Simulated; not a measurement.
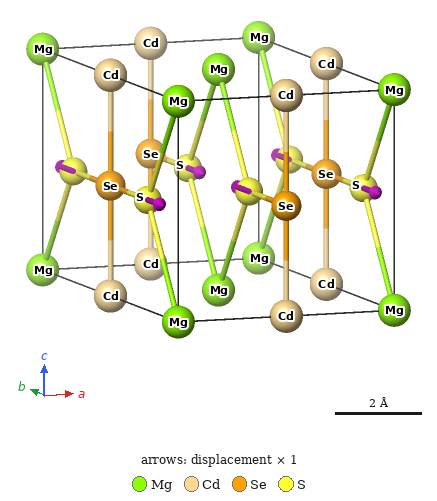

This is a relaxation of solid MgCdSeS2 (a generated structure, set up in Cmmm). The starting structure is drawn; purple arrows show the displacements (the part carried along by the change of the cell is left out), at their true length.

Style: ball-and-stick. Shown: the conventional cell (2 times the calculation's cell), slightly off an axis. Lengths and directions refer to the drawn axes.

Level of theory: DFT PBE, scalar-relativistic, plane waves, PAW.

The input:
```yaml
crystal:
  lattice:
    - [2.6951339825, -4.506577531, 0.0]
    - [2.6951339825, 4.506577531, 0.0]
    - [0.0, 0.0, 5.2121219541]
  atoms:
    - { symbol: Mg, position: [0.0, 0.0, 0.0] }
    - { symbol: Cd, position: [0.5, 0.5, 0.0] }
    - { symbol: Se, position: [0.5, 0.5, 0.5] }
    - { symbol: S, position: [0.7745560475, 0.2254439525, 0.5] }
    - { symbol: S, position: [0.2254439525, 0.7745560475, 0.5] }
basis:
  ecutwfc: 420
kpoints:
  mp_grid: { grid: [8, 8, 8] }
hamiltonian:
  xc: pbe
scf:
  occupations: { method: gaussian, width: 0.1 }
output:
  forces: true
  stress: true
  eigenvalues: true
  write_density: true
  write_potential: true
  elf: true
  volumetric_format: npy
relax:
  adjacent_minimum: "off"
  f_tol: 0.01
  max_steps: 80
  cell: { stress_tol: 0.05 }
```

Launched with:
```bash
dft run input.yaml --threads 1 --pin off --max-ram 2560MiB --backend cpu --events-out ev --progress --plain --runs-dir out
```

Q: Atoms of which element are displaced furthest, and by how much?

A: Sulfur: up to 1.05 Å, against 0.00 Å for magnesium.

Q: What did the optimiser do to the structure, and how much energy did it gain?

A: The largest moves relative to the cell, 1.05 Å, are those of S4 and S5. S5 goes along +b. Mg and Cd and Se stay in place. Cell: a 5.390 → 11.961 Å (+121.9 %), b 9.013 → 9.638 Å (+6.9 %), c 5.212 → 4.598 Å (−11.8 %). Volume +109.3 %. Near-neighbour distances that change, for instance: S4–S5 2.731 → 6.511 Å, Mg1–Cd2 2.695 → 5.981 Å, S4–S5 (another image) 4.064 → 2.245 Å, Se3–S4 2.475 → 3.696 Å. Near contacts open: Se3–S4 (2.47 → 3.70 Å), Se3–S5 (2.47 → 3.70 Å). The space group stays Cmmm (No. 65). Over 43 accepted moves (50 points after the start) the energy falls by 1.353 eV per cell of the calculation. Largest force component: 0.031 eV/Å at the start, 0.00066 eV/Å at the end. Pressure: 0.07 GPa at the start and 0.01 GPa at the end. The line search rejected the trial steps at points 11, 18 of the run, counted from 0. The SCF was repeated 5 times at an unchanged geometry on a basis and grid sized afresh for the cell, which shifted the energy by 0.105 eV per cell of the calculation at most.

The PBE cell relaxation behind this (5 atoms in its input) took 9.1 min of wall time on one thread of AMD EPYC 9R45 (Zen 5), with a peak memory of 1 GiB. The host was shared, and the program was a development build.
